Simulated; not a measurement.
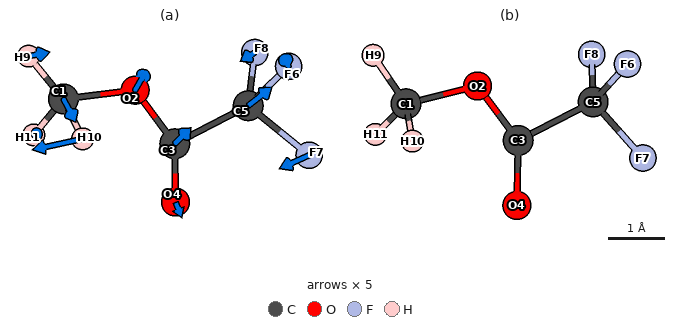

The structure of C3H3F3O2 before (left) and after (right) a relaxation, at one scale. The blue arrows give the displacements, magnified 5 times.

A ball-and-stick model, seen at a tilt.

Level of theory: RKS r2SCAN0-d4/cc-pVTZ-DK.

Input file:
```yaml
crystal:
  periodic: [false, false, false]
  atoms:
    - {symbol: C, position_ang: [0.922761, -1.469368, 0.811776]}
    - {symbol: O, position_ang: [0.326331, -0.299610, 0.621867]}
    - {symbol: C, position_ang: [0.117954, 0.167816, -0.599953]}
    - {symbol: O, position_ang: [0.569483, 0.120534, -1.552112]}
    - {symbol: C, position_ang: [-1.119915, 1.251406, -0.518317]}
    - {symbol: F, position_ang: [-0.755765, 2.293162, 0.412871]}
    - {symbol: F, position_ang: [-1.199605, 2.180449, -1.615897]}
    - {symbol: F, position_ang: [-2.354475, 1.134536, -0.062103]}
    - {symbol: H, position_ang: [1.060894, -1.912852, 1.776572]}
    - {symbol: H, position_ang: [1.981352, -0.880296, 0.509446]}
    - {symbol: H, position_ang: [0.708357, -2.241629, 0.011608]}
basis:
  gaussian: {orbitals: cc-pVTZ-DK}
hamiltonian: {xc: {name: r2SCAN0}, dispersion: d4}
relax: {f_tol: 0.0001, max_steps: 2}
output: {forces: true}
```

Run as
```bash
dft run in.yaml --threads 2 --pin off --events-out ev --progress --plain --max-ram 22528MiB --backend cuda --devices 0, --max-vram 18GiB
```

What changed between the two?

Answer. The relaxation stopped without meeting its thresholds, so the last structure isn't shown to be converged. The input was poor on purpose: steps. The largest move after the best rigid fit is that of H10, 0.20 Å. By element the largest moves are H 0.20 Å, O 0.16 Å, C 0.13 Å, F 0.13 Å. Near-neighbour distances that change, for instance: C3–O4 1.055 → 1.176 Å, C1–H10 1.249 → 1.148 Å, C1–O2 1.327 → 1.406 Å, C5–F6 1.444 → 1.396 Å. Among the angles between lasting bonds that change: O2–C1–H10 86.0° → 107.4°, F6–C5–F7 92.3° → 105.3°, F6–C5–F8 94.4° → 105.1°. Over 1 geometry step the energy falls by 85.2 kcal/mol. The largest force component goes from 15 to 3 eV/Å. The run took about 6 s of wall time on a shared GPU.

Hardware: one NVIDIA H100 GPU, with 2 threads of AMD EPYC 7R13. The host and GPU were shared, and the program was a development build.
